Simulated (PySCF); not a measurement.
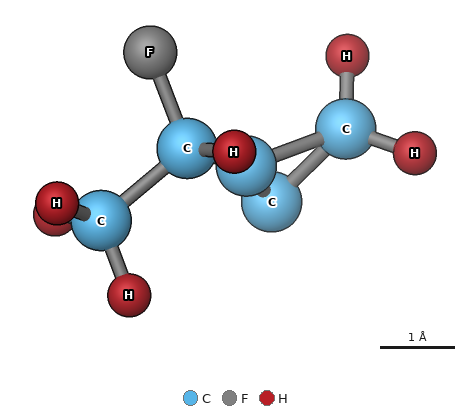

The input geometry (ball-and-stick view, seen at a tilt).

# Run report: C₅H₆F, EPR calculation

- system: C₅H₆F, multiplicity 2
- method: UKS B3LYP, pcH-1 on C F H, non-relativistic, mean-field spin-orbit, GIAO (PySCF 2.14.0)

It belongs to a series of runs on one base structure; here: H removed from sp2 C.

Input:
```
{"job": {"kind": "epr", "basis": "pcH-1"}, "charge": 0, "multiplicity": 2}
C     -1.489395    -0.714589     0.792295
C     -0.708685     0.296270    -0.038627
F     -1.266619     0.362343    -1.313556
C      0.706307    -0.061123    -0.140505
C      1.780755    -0.761191    -0.037274
C      2.069222     0.531619    -0.702375
H     -2.541235    -0.440833     0.811656
H     -1.386474    -1.703603     0.353541
H     -1.099637    -0.731456     1.805503
H     -0.812863     1.314003     0.370500
H      2.532588     1.342274    -0.153358
H      2.217234     0.565600    -1.773827
```

The first line tells a small driver script what to run in PySCF; the rest is the geometry in Å.

Machine: 1 CPU thread, shared host.

Launch command:
```bash
OMP_NUM_THREADS=1 python <driver script> task.json out
```

The program's output:
```
UKS, coarse grid
  cycle   1  E = -293.76862011  |g| = 4.06e-01
  cycle   2  E = -293.70995979  |g| = 6.09e-01
  cycle   3  E = -293.82679906  |g| = 8.64e-02
  cycle   4  E = -293.82900758  |g| = 5.60e-02
  cycle   5  E = -293.83043303  |g| = 1.79e-02
  cycle   6  E = -293.83059427  |g| = 5.12e-03
  cycle   7  E = -293.83061969  |g| = 1.89e-03
  cycle   8  E = -293.83062665  |g| = 1.27e-03
  cycle   9  E = -293.83062985  |g| = 5.60e-04
UKS, final grid
  cycle   1  E = -293.83060286  |g| = 6.47e-04
  cycle   2  E = -293.83060283  |g| = 9.23e-04
  cycle   3  E = -293.83060328  |g| = 1.57e-04
  cycle   4  E = -293.83060334  |g| = 1.83e-04
  cycle   5  E = -293.83060339  |g| = 7.16e-05
  cycle   6  E = -293.83060339  |g| = 1.07e-05
E = -293.83060339 Eh   <S^2> = 0.7567 (exact 0.7500)
g shifts (ppm)      1          2          3
  rmc          -158       -158       -158
  gc              6         21          1
  oz_so        -805        461       1857
  total        -956        324       1699
hyperfine (MHz)  atom isotope    a_iso     a_fc   dipolar eigenvalues
    0   13C       9.40       9.40     -1.73     -1.21      2.93
    1   13C      -2.58      -2.58     -1.55     -0.97      2.53
    2   19F     -11.78     -11.78     -8.96      3.96      5.00
    3   13C       8.49       8.49    -26.95     -7.20     34.15
    4   13C     443.57     443.57    -56.03    -39.19     95.22
    5   13C      29.58      29.58    -31.31    -29.18     60.49
    6    1H       3.01       3.01     -1.40     -0.68      2.08
    7    1H      -0.78      -0.78     -2.11     -0.91      3.02
    8    1H      -1.16      -1.16     -1.91     -0.89      2.80
    9    1H       6.71       6.71     -2.75     -1.60      4.35
   10    1H     -16.61     -16.61    -14.51     -3.65     18.16
   11    1H     -19.63     -19.63    -14.49     -3.35     17.83
```

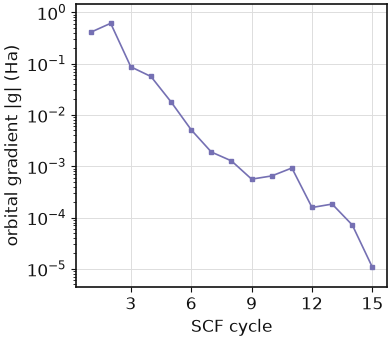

Convergence of the self-consistent field: orbital gradient |g| against the SCF cycle. All cycles printed in the log are drawn one after another.

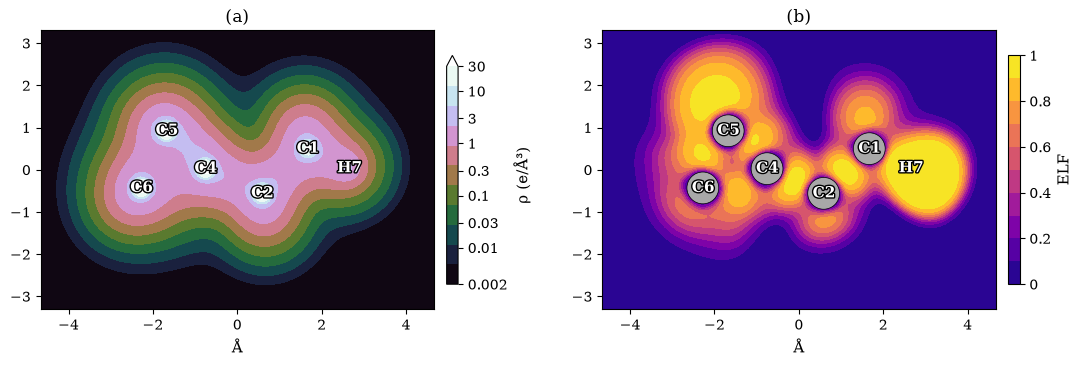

(a) total electron density; (b) ELF on the plane of atoms C5, C4 and C6. Grey discs, where drawn, cover atomic cores. The section cuts through C and H sites. C–H (1.09 Å): ρ is about 2 e/Å³ halfway; the ELF climbs to about 1 towards the hydrogen, as it does in any bond to H; a covalent bond by its length.

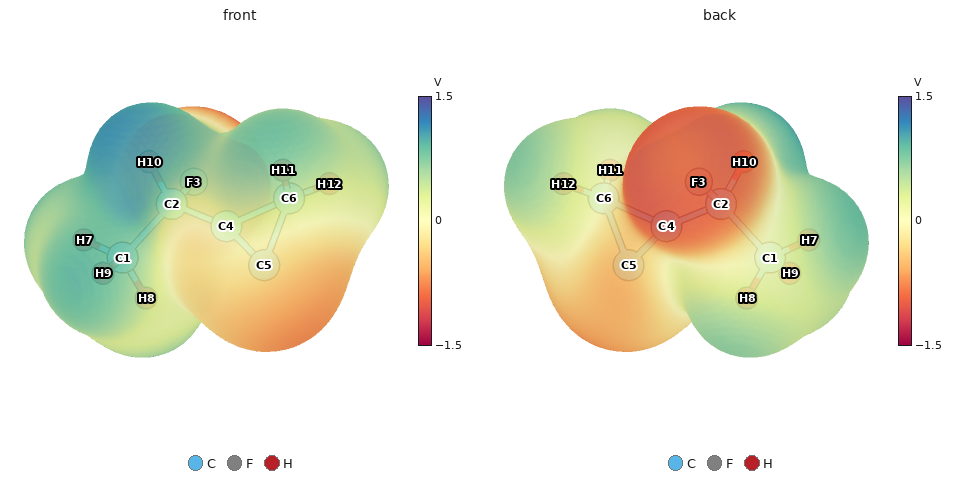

The molecular electrostatic potential painted on the density surface at 0.002 e/bohr³, seen at a tilt and from behind; the colour scale runs from red (negative) to blue (positive).

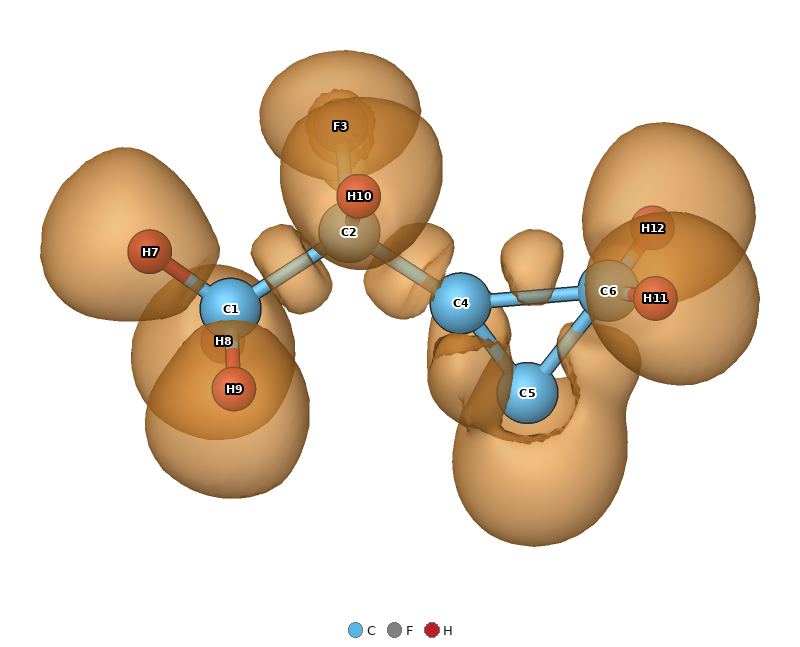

Isosurface of the ELF at 0.75 (orange), seen face on. Only the valence region is drawn (cores and ρ < 0.01 e/Å³ removed). Values along some short contacts: C–C (1.29 Å): the ELF peaks at about 0.85 between the atoms; a multiple bond by its length, whose ELF region spreads away from the axis.

Results in brief:

```csv
quantity,value
outcome,converged
total energy,−293.830603 hartree
⟨S²⟩,0.757
isotropic g,2.0027
wall time,27 s
peak memory,0.75 GiB
```

Hardware: one thread of Arm Neoverse V2. The machine was shared with other jobs.
